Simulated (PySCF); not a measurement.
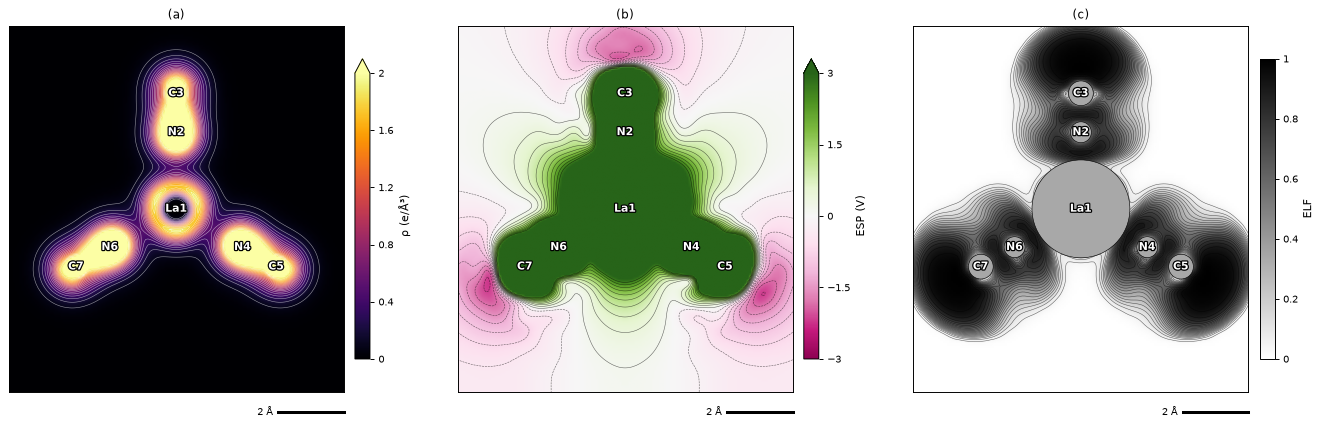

Figure. C$_{3}$LaN$_{3}$ (La(NC)3). (a) electron density; (b) electrostatic potential; (c) ELF on the molecular plane. Grey discs cover the atomic cores in the ELF map.

Core potentials replace the inner electrons of La.

Method: RKS PBE0, La lcecp-1-SVP with ECP46, N def2-SVP, C def2-SVP; non-relativistic Hamiltonian with scalar-relativistic core potentials where named; density fitting (PySCF 2.14.0).

The calculation's input:

```
mol = gto.M(atom='''
La     0.00000    -0.00000    -0.00000
N      2.33305    -0.00002    -0.00000
C      3.52004    -0.00003    -0.00000
N     -1.16651     2.02049     0.00000
C     -1.75999     3.04846     0.00000
N     -1.16654    -2.02047     0.00000
C     -1.76005    -3.04843     0.00000''',
    basis={'La': 'lcecp-1-SVP', 'N': 'def2-SVP', 'C': 'def2-SVP'},
    ecp={'La': 'lcecp-1-SVP'},
    charge=0, spin=0)
mf = dft.RKS(mol, xc='PBE0')
mf.grids.atom_grid = (75, 302)  # f atoms: at least (60, 302), unpruned
mf = mf.density_fit()  # La AutoAux, N def2-universal-JKFIT, C def2-universal-JKFIT
mf.conv_tol = 1e-09; mf.max_cycle = 55
mf.kernel(dm0)
```

Command:

```sh
OMP_NUM_THREADS=2 python run.py
```

> Interpret the plot.

The plane passes through La, N and C nuclei.
C–N (1.19 Å): the density is about 3.4 e/Å³ at the midpoint; the ELF peaks at about 0.90 between the atoms (a short, multiple covalent bond).
La–N (2.33 Å): ρ at the midpoint is about 0.53 e/Å³; the ELF peaks at about 0.90 in the valence shell of N, 0.6 Å from its nucleus, and drops to about 0.25 between the two atoms; a largely ionic contact.
The ELF also peaks beside C5, C7 and C3, away from the bonds: lone-pair regions.
Outside the dense part of the molecule the potential is most negative (−2.2 V) near C3, C5 and C7.

Time and hardware: the PySCF run behind this (7 atoms in its input) took 18 s of wall time on 2 threads of Arm Neoverse V2. The host was shared with other jobs.
